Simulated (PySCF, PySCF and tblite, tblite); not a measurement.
# C₆H₇FO₂: a path driven as a shift of bonds, and NMR exchange, part 2 of 3

PySCF and tblite. Atoms count from 0. The steps go on from the part before.

## Step 11: Shieldings, saddle of leg 1: BP86/pcSseg-1

The job: settings as JSON, then the geometry in Å.

```
{"job": {"kind": "nmr", "xc": "BP86", "basis": "pcSseg-1", "pop": false}, "charge": 0, "multiplicity": 1}
C      1.503512     2.222274    -0.592824
C      1.238593     1.087398    -0.267289
C      0.905563    -0.277779     0.138694
C      0.436006    -0.366202     1.599963
C     -0.111448    -0.923556    -0.835557
F     -0.212019    -2.261153    -0.536014
C     -1.472957    -0.286515    -0.730013
O     -2.430315    -0.731400    -0.029907
O     -1.788735     0.797445    -1.307421
H      1.733450     3.229330    -0.885756
H      1.809830    -0.901859     0.023917
H      1.244013    -0.050214     2.274470
H      0.153151    -1.400417     1.840506
H     -0.432523     0.284498     1.778450
H      0.244043    -0.811418    -1.871968
H     -2.820164     0.389566    -0.599251
```

What it wrote:

```text
coarse grid: 14120 points
cycle   1  E = -482.6274601912  dE =  1.267e+00  |g| = 1.163e+00  |ddm| = 3.768e+00
cycle   2  E = -481.8787419175  dE =  7.487e-01  |g| = 2.317e+00  |ddm| = 2.624e+00
cycle   3  E = -482.8592771987  dE = -9.805e-01  |g| = 2.986e-01  |ddm| = 1.905e+00
cycle   4  E = -482.8725550613  dE = -1.328e-02  |g| = 1.926e-01  |ddm| = 3.719e-01
cycle   5  E = -482.8798045590  dE = -7.249e-03  |g| = 9.263e-02  |ddm| = 1.808e-01
cycle   6  E = -482.8818603207  dE = -2.056e-03  |g| = 1.332e-02  |ddm| = 7.191e-02
cycle   7  E = -482.8818808856  dE = -2.056e-05  |g| = 9.897e-03  |ddm| = 1.642e-02
cycle   8  E = -482.8818971824  dE = -1.630e-05  |g| = 3.739e-03  |ddm| = 7.711e-03
cycle   9  E = -482.8818998914  dE = -2.709e-06  |g| = 6.165e-04  |ddm| = 2.917e-03
final grid: 138872 points
cycle  10  E = -482.9987696894  dE = -7.019e-05  |g| = 9.546e-03  |ddm| = 6.595e-02
cycle  11  E = -482.9987114145  dE =  5.827e-05  |g| = 1.977e-02  |ddm| = 1.952e-02
cycle  12  E = -482.9987830598  dE = -7.165e-05  |g| = 3.823e-03  |ddm| = 1.418e-02
cycle  13  E = -482.9987860986  dE = -3.039e-06  |g| = 1.356e-03  |ddm| = 3.163e-03
cycle  14  E = -482.9987864756  dE = -3.770e-07  |g| = 3.733e-04  |ddm| = 1.004e-03
cycle  15  E = -482.9987864950  dE = -1.942e-08  |g| = 2.209e-04  |ddm| = 3.753e-04
cycle  16  E = -482.9987865047  dE = -9.665e-09  |g| = 4.660e-05  |ddm| = 1.629e-04
cycle  17  E = -482.9987865051  dE = -4.433e-10  |g| = 1.441e-05  |ddm| = 4.780e-05
converged SCF energy = -482.9987865051

GIAO shielding tensors (ppm)
atom      isotropic    diamagn.    paramagn.     s11        s22        s33       span
  0 C      103.076     259.315    -156.240     28.630     35.161    245.437    216.806
  1 C       97.569     262.839    -165.270     -5.109      4.659    293.157    298.266
  2 C      143.435     244.970    -101.534    125.563    145.560    159.183     33.621
  3 C      162.500     247.145     -84.644    151.909    156.502    179.091     27.182
  4 C       85.601     242.498    -156.896     57.456     73.117    126.231     68.774
  5 F      368.188     470.464    -102.275    328.902    376.250    399.413     70.511
  6 C       -8.020     250.913    -258.933    -67.158    -48.204     91.301    158.460
  7 O      -74.593     398.272    -472.865   -209.345    -33.107     18.673    228.018
  8 O      -70.318     398.591    -468.909   -200.386    -37.543     26.974    227.360
  9 H       29.303      33.912      -4.609     24.266     24.553     39.090     14.824
 10 H       28.089      28.194      -0.105     24.590     26.952     32.725      8.135
 11 H       29.934      27.825       2.109     25.747     27.789     36.265     10.518
 12 H       29.632      29.220       0.412     24.984     28.516     35.397     10.413
 13 H       30.184      29.939       0.245     26.663     29.262     34.626      7.964
 14 H       25.768      28.402      -2.634     22.567     26.610     28.128      5.560
 15 H       11.350      24.255     -12.904     -1.214     13.290     21.975     23.188
```

It took 31 s on 1 thread of AMD EPYC 9R14, shared host; peak memory 0.77 GiB.

In short: HOMO -6.97 eV, LUMO -1.85 eV; dipole 1.73 D.

## Step 12: Shieldings, end: BP86/pcSseg-1

The job: settings as JSON, then the geometry in Å.

```
{"job": {"kind": "nmr", "xc": "BP86", "basis": "pcSseg-1", "pop": false}, "charge": 0, "multiplicity": 1}
C      1.637912     2.205623    -0.595640
C      1.304710     1.086918    -0.276267
C      0.896771    -0.257989     0.129645
C      0.382230    -0.304814     1.577929
C     -0.114389    -0.870690    -0.870042
F     -0.282305    -2.199718    -0.546810
C     -1.452374    -0.141253    -0.863260
O     -2.357761    -0.727849    -0.066199
O     -1.655173     0.869169    -1.484130
H      1.925189     3.198122    -0.886866
H      1.778181    -0.919968     0.054515
H      1.182675    -0.012772     2.272308
H      0.048629    -1.322388     1.824190
H     -0.461602     0.385893     1.721581
H      0.289096    -0.799078    -1.891994
H     -3.162831    -0.182999    -0.112997
```

What it wrote:

```text
coarse grid: 14120 points
cycle   1  E = -482.6721548981  dE =  1.212e+00  |g| = 1.175e+00  |ddm| = 3.765e+00
cycle   2  E = -481.6468813695  dE =  1.025e+00  |g| = 2.545e+00  |ddm| = 2.985e+00
cycle   3  E = -482.8345743568  dE = -1.188e+00  |g| = 6.840e-01  |ddm| = 2.372e+00
cycle   4  E = -482.9238930632  dE = -8.932e-02  |g| = 1.846e-01  |ddm| = 5.560e-01
cycle   5  E = -482.9283094835  dE = -4.416e-03  |g| = 8.973e-02  |ddm| = 1.659e-01
cycle   6  E = -482.9296992525  dE = -1.390e-03  |g| = 4.587e-02  |ddm| = 8.846e-02
cycle   7  E = -482.9301926705  dE = -4.934e-04  |g| = 1.360e-02  |ddm| = 3.765e-02
cycle   8  E = -482.9302345861  dE = -4.192e-05  |g| = 2.913e-03  |ddm| = 1.270e-02
cycle   9  E = -482.9302362384  dE = -1.652e-06  |g| = 8.814e-04  |ddm| = 3.448e-03
final grid: 138872 points
cycle  10  E = -483.0448741834  dE = -6.524e-05  |g| = 8.998e-03  |ddm| = 6.170e-02
cycle  11  E = -483.0448145258  dE =  5.966e-05  |g| = 1.976e-02  |ddm| = 1.961e-02
cycle  12  E = -483.0448850818  dE = -7.056e-05  |g| = 4.340e-03  |ddm| = 1.492e-02
cycle  13  E = -483.0448888437  dE = -3.762e-06  |g| = 8.832e-04  |ddm| = 3.125e-03
cycle  14  E = -483.0448889866  dE = -1.429e-07  |g| = 3.883e-04  |ddm| = 7.466e-04
cycle  15  E = -483.0448890153  dE = -2.874e-08  |g| = 1.842e-04  |ddm| = 3.629e-04
cycle  16  E = -483.0448890232  dE = -7.873e-09  |g| = 4.151e-05  |ddm| = 1.461e-04
cycle  17  E = -483.0448890236  dE = -3.439e-10  |g| = 1.123e-05  |ddm| = 4.275e-05
converged SCF energy = -483.0448890236

GIAO shielding tensors (ppm)
atom      isotropic    diamagn.    paramagn.     s11        s22        s33       span
  0 C      103.729     259.519    -155.789     29.975     35.908    245.304    215.329
  1 C       96.939     262.609    -165.670     -6.023      3.532    293.308    299.331
  2 C      143.870     244.626    -100.756    126.846    145.748    159.016     32.170
  3 C      162.164     247.059     -84.895    151.807    156.178    178.508     26.701
  4 C       82.962     243.851    -160.889     59.701     70.412    118.773     59.072
  5 F      367.475     471.497    -104.022    325.206    373.738    403.481     78.274
  6 C       10.253     252.472    -242.219    -84.643     45.134     70.268    154.912
  7 O      101.550     389.831    -288.281    -61.321    144.524    221.446    282.767
  8 O     -107.739     402.386    -510.125   -330.107   -235.308    242.200    572.306
  9 H       29.370      34.066      -4.697     24.296     24.647     39.166     14.869
 10 H       28.210      28.236      -0.026     24.616     27.131     32.885      8.269
 11 H       29.980      27.938       2.042     25.755     27.888     36.296     10.540
 12 H       29.656      29.244       0.412     25.120     28.567     35.280     10.160
 13 H       30.271      30.036       0.235     26.862     29.478     34.473      7.611
 14 H       26.227      28.919      -2.691     22.987     27.334     28.361      5.375
 15 H       25.375      29.632      -4.257     19.515     23.810     32.800     13.285
```

Wall time 30 s (1 thread of AMD EPYC 9R14, shared host); peak memory 0.72 GiB.

Key values: HOMO -6.55 eV, LUMO -1.50 eV; dipole 0.99 D.

## Step 13: Barriers, rates and exchange

The job: settings as JSON, then the geometry in Å.

```
{"job": {"smiles": "C#C[C@@H](C)[C@@H](F)C(=O)O", "charge": 0, "mult": 1, "motion": "shift", "what": "1,3-shift across a carboxyl group", "atoms": [15, 8, 7], "drives": [{"terms": [["d", [15, 8], 1], ["d", [15, 7], -1]], "neg": true, "n": 14}], "study": "path", "level": {"kind": "nmr", "xc": "BP86", "basis": "pcSseg-1"}, "fields": [90, 100, 700], "first": 4, "seed": 95, "refine": {"xc": "B3LYP", "basis": "def2-SVP"}, "kind": "path"}, "charge": 0, "multiplicity": 1}
C      1.204970     2.216697    -0.530147
C      1.076998     1.063736    -0.238187
C      0.909976    -0.324880     0.148218
C      0.538003    -0.445569     1.628164
C     -0.150225    -0.991451    -0.757801
F     -0.238684    -2.325124    -0.441265
C     -1.511905    -0.332391    -0.584685
O     -2.336543    -0.621206     0.232591
O     -1.664198     0.654626    -1.472024
H      1.328234     3.224948    -0.791402
H      1.853611    -0.856934    -0.027015
H      1.340148    -0.045445     2.243563
H      0.381959    -1.490887     1.882793
H     -0.375072     0.103121     1.845365
H      0.148853    -0.926249    -1.811232
H     -2.513723     1.105951    -1.338348
```

What it wrote:

```text
stationary points (kcal/mol above the start)
  n  kind          group   xTB      DFT    lowest mode
  0  minimum      C1       0.00     0.00      19.7
  1  saddle       C1      34.53    29.17   -1763.8
  2  minimum      C1       0.03     0.21      36.0

GFN2-xTB energies: T/K, barrier G, reaction G (kcal/mol), k forward, k back (1/s)
 150.00    31.47     0.11   4.44e-34   6.35e-34
 200.00    31.49     0.14   1.62e-22   2.31e-22
 250.00    31.52     0.18   1.44e-15   2.07e-15
 298.15    31.57     0.21   4.52e-11    6.5e-11
 350.00    31.62     0.25   1.31e-07   1.88e-07
 400.00    31.69     0.29   4.03e-05   5.82e-05
 500.00    31.86     0.37      0.124       0.18

B3LYP-D3(BJ)/def2-SVP energies: T/K, barrier G, reaction G (kcal/mol), k forward, k back (1/s)
 150.00    31.60     0.41   2.85e-34   1.14e-33
 200.00    31.62     0.45   1.16e-22    3.6e-22
 250.00    31.66     0.49   1.11e-15   2.95e-15
 298.15    31.70     0.52   3.62e-11   8.73e-11
 350.00    31.76     0.56   1.08e-07   2.42e-07
 400.00    31.82     0.60   3.42e-05   7.26e-05
 500.00    31.99     0.68      0.109      0.215

BP86/pcSseg-1 + D3(BJ) energies: T/K, barrier G, reaction G (kcal/mol), k forward, k back (1/s)
 150.00    26.10     0.29   2.93e-26   7.69e-26
 200.00    26.12     0.32   1.19e-16   2.67e-16
 250.00    26.16     0.36    7.1e-11   1.47e-10
 298.15    26.20     0.40   3.89e-07   7.58e-07
 350.00    26.26     0.43   0.000294   0.000548
 400.00    26.32     0.47     0.0345     0.0626
 500.00    26.49     0.55       27.5       47.8
```

Barriers by level (kcal/mol; entropies in cal/(mol K)). Zero-point and thermal terms come from xTB in every row. ΔG‡ leaves symmetry out; the rate counts one path; effective ΔG‡, where given, is the barrier that would give that rate by Eyring's equation alone:

```csv
level,ΔE‡,with zero-point,ΔH‡,ΔS‡,ΔG‡ (298 K),ΔE of reaction,k at 298 K (1/s),effective ΔG‡
GFN2-xTB,34.54,31.43,31.29,-0.9,31.57,0.03,4.5e-11,31.57
B3LYP-D3(BJ)/def2-SVP,34.67,31.57,31.43,-0.9,31.70,0.34,3.6e-11,31.70
BP86/pcSseg-1 + D3(BJ),29.17,26.07,25.93,-0.9,26.20,0.21,3.9e-07,26.20
```

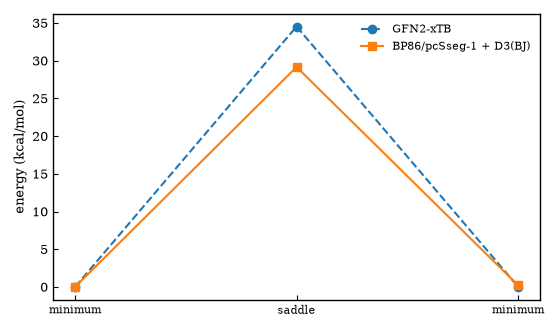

The xTB stationary points, at both levels.

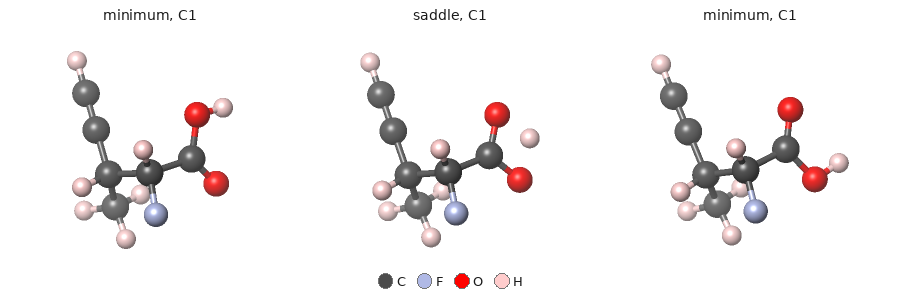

The stationary points in order.

Sites that the driver pairs across this motion, and where their lines would merge (no couplings; faster rotations or exchange between molecules can average them sooner):

```
 nucleus        sites: shielding (ppm)  proton frequency (MHz)  spread (Hz)  coalescence (K)  lines at 298 K
$^{17}$O   O8: 103.2; O8 (end): -107.7                     700        20026              669               –
$^{17}$O   O7: -104.2; O7 (end): 101.5                     700        19528              668               –
$^{13}$C      C4: 86.2; C4 (end): 83.0                     700          569              568               –
$^{13}$C      C1: 95.9; C1 (end): 96.9                     700          179              541               –
$^{13}$C    C3: 163.1; C3 (end): 162.2                     700          160              538               –
$^{13}$C    C0: 104.4; C0 (end): 103.7                     700          121              532               –
$^{13}$C       C6: 9.6; C6 (end): 10.3                     700          110              530               –
 $^{1}$H  H14: 26.16; H14 (end): 26.23                     700           47              513               –
```

Rows that set an atom against itself at the end compare its shielding in the two forms.

Lines of quadrupolar nuclei are broad, so their coalescence could hardly be seen.

## Step 14: Shieldings, start: PBE0/6-31++G**

The job: settings as JSON, then the geometry in Å.

```
{"job": {"kind": "nmr", "xc": "PBE0", "basis": "6-31++G**", "pop": false}, "charge": 0, "multiplicity": 1}
C      1.325523     2.251539    -0.546654
C      1.133083     1.096714    -0.239042
C      0.889626    -0.292240     0.152012
C      0.516219    -0.428985     1.637686
C     -0.150043    -0.968873    -0.774855
F     -0.201299    -2.304975    -0.453727
C     -1.547749    -0.381414    -0.607885
O     -2.355669    -0.756191     0.199019
O     -1.749739     0.634151    -1.462761
H      1.498101     3.274181    -0.823813
H      1.818538    -0.863722    -0.025299
H      1.346493    -0.078533     2.267085
H      0.306512    -1.481309     1.873207
H     -0.376860     0.164235     1.880060
H      0.164880    -0.864590    -1.824926
H     -2.625214     1.008956    -1.261520
```

What it wrote:

```text
coarse grid: 14120 points
cycle   1  E = -482.4396035480  dE =  1.377e+00  |g| = 9.907e-01  |ddm| = 1.872e+01
cycle   2  E = -482.0161551302  dE =  4.234e-01  |g| = 1.804e+00  |ddm| = 4.236e+01
cycle   3  E = -482.6149653674  dE = -5.988e-01  |g| = 3.152e-01  |ddm| = 2.813e+01
cycle   4  E = -482.6335121960  dE = -1.855e-02  |g| = 1.003e-01  |ddm| = 4.285e+00
cycle   5  E = -482.6352662029  dE = -1.754e-03  |g| = 2.758e-02  |ddm| = 1.703e+00
cycle   6  E = -482.6354244667  dE = -1.583e-04  |g| = 1.064e-02  |ddm| = 3.385e-01
cycle   7  E = -482.6354492401  dE = -2.477e-05  |g| = 4.118e-03  |ddm| = 5.248e-02
cycle   8  E = -482.6354532638  dE = -4.024e-06  |g| = 5.823e-04  |ddm| = 2.139e-02
final grid: 138872 points
cycle   9  E = -482.5722088962  dE = -2.974e-05  |g| = 1.169e-02  |ddm| = 5.102e-01
cycle  10  E = -482.5721591257  dE =  4.977e-05  |g| = 1.993e-02  |ddm| = 2.725e-01
cycle  11  E = -482.5722356179  dE = -7.649e-05  |g| = 3.059e-03  |ddm| = 1.750e-01
cycle  12  E = -482.5722376303  dE = -2.012e-06  |g| = 5.371e-04  |ddm| = 1.909e-02
cycle  13  E = -482.5722376875  dE = -5.721e-08  |g| = 1.686e-04  |ddm| = 8.976e-03
cycle  14  E = -482.5722376926  dE = -5.081e-09  |g| = 9.142e-05  |ddm| = 2.475e-03
cycle  15  E = -482.5722376944  dE = -1.859e-09  |g| = 2.536e-05  |ddm| = 5.956e-04
cycle  16  E = -482.5722376946  dE = -1.363e-10  |g| = 4.957e-06  |ddm| = 2.213e-04
converged SCF energy = -482.5722376946

GIAO shielding tensors (ppm)
atom      isotropic    diamagn.    paramagn.     s11        s22        s33       span
  0 C      126.002     234.586    -108.584     61.035     67.306    249.666    188.631
  1 C      118.303     289.825    -171.522     26.514     33.582    294.814    268.300
  2 C      163.499     221.677     -58.179    147.186    165.573    177.738     30.552
  3 C      180.381     257.937     -77.557    171.982    173.581    195.579     23.597
  4 C      108.822     241.340    -132.518     81.856     96.657    147.954     66.099
  5 F      384.968     461.175     -76.207    341.024    397.708    416.171     75.147
  6 C       34.014     249.754    -215.740    -59.768     69.327     92.483    152.251
  7 O      -58.509     393.082    -451.592   -295.175   -181.159    300.806    595.981
  8 O      142.259     394.524    -252.265     -6.591    172.399    260.968    267.559
  9 H       29.260      31.690      -2.430     24.032     24.424     39.323     15.291
 10 H       28.353      21.471       6.882     24.818     26.803     33.439      8.621
 11 H       30.238      29.828       0.410     25.887     27.957     36.870     10.983
 12 H       29.743      28.713       1.030     24.753     28.669     35.806     11.053
 13 H       30.332      30.807      -0.475     26.457     29.528     35.011      8.554
 14 H       26.344      25.123       1.221     23.227     27.042     28.762      5.535
 15 H       25.319      30.299      -4.980     19.859     22.627     33.472     13.613
```

Wall time 21 s (1 thread of AMD EPYC 9R14, shared host); peak memory 0.89 GiB.

In short: HOMO -8.02 eV, LUMO -0.50 eV; dipole 2.55 D.

## Step 15: Single-point energy, saddle of leg 1: PBE0/6-31++G**

The job: settings as JSON, then the geometry in Å.

```
{"job": {"kind": "sp", "xc": "PBE0", "basis": "6-31++G**", "pop": false}, "charge": 0, "multiplicity": 1}
C      1.503512     2.222274    -0.592824
C      1.238593     1.087398    -0.267289
C      0.905563    -0.277779     0.138694
C      0.436006    -0.366202     1.599963
C     -0.111448    -0.923556    -0.835557
F     -0.212019    -2.261153    -0.536014
C     -1.472957    -0.286515    -0.730013
O     -2.430315    -0.731400    -0.029907
O     -1.788735     0.797445    -1.307421
H      1.733450     3.229330    -0.885756
H      1.809830    -0.901859     0.023917
H      1.244013    -0.050214     2.274470
H      0.153151    -1.400417     1.840506
H     -0.432523     0.284498     1.778450
H      0.244043    -0.811418    -1.871968
H     -2.820164     0.389566    -0.599251
```

What it wrote:

```text
coarse grid: 14120 points
cycle   1  E = -482.3841899082  dE =  1.451e+00  |g| = 9.869e-01  |ddm| = 2.052e+01
cycle   2  E = -482.0959106214  dE =  2.883e-01  |g| = 1.606e+00  |ddm| = 7.808e+01
cycle   3  E = -482.5729495345  dE = -4.770e-01  |g| = 1.435e-01  |ddm| = 6.072e+01
cycle   4  E = -482.5761857748  dE = -3.236e-03  |g| = 9.193e-02  |ddm| = 1.583e+00
cycle   5  E = -482.5780559739  dE = -1.870e-03  |g| = 3.186e-02  |ddm| = 7.664e-01
cycle   6  E = -482.5782989939  dE = -2.430e-04  |g| = 4.708e-03  |ddm| = 4.120e-01
cycle   7  E = -482.5783028216  dE = -3.828e-06  |g| = 2.503e-03  |ddm| = 3.271e-02
final grid: 138872 points
cycle   8  E = -482.5170186017  dE = -3.018e-05  |g| = 1.330e-02  |ddm| = 5.531e-01
cycle   9  E = -482.5169389708  dE =  7.963e-05  |g| = 2.409e-02  |ddm| = 5.798e-01
cycle  10  E = -482.5170519470  dE = -1.130e-04  |g| = 3.941e-03  |ddm| = 4.054e-01
cycle  11  E = -482.5170551986  dE = -3.252e-06  |g| = 6.455e-04  |ddm| = 1.620e-02
cycle  12  E = -482.5170552749  dE = -7.626e-08  |g| = 1.892e-04  |ddm| = 1.082e-02
cycle  13  E = -482.5170552796  dE = -4.728e-09  |g| = 1.166e-04  |ddm| = 1.247e-03
cycle  14  E = -482.5170552827  dE = -3.102e-09  |g| = 2.946e-05  |ddm| = 9.658e-04
cycle  15  E = -482.5170552829  dE = -2.000e-10  |g| = 6.801e-06  |ddm| = 4.728e-04
converged SCF energy = -482.5170552829
```

It took 11 s on 1 thread of AMD EPYC 9R14, shared host; peak memory 0.7 GiB.

This run: HOMO -8.10 eV, LUMO -0.85 eV; dipole 1.89 D.

(Continued in part 3 of 3.)
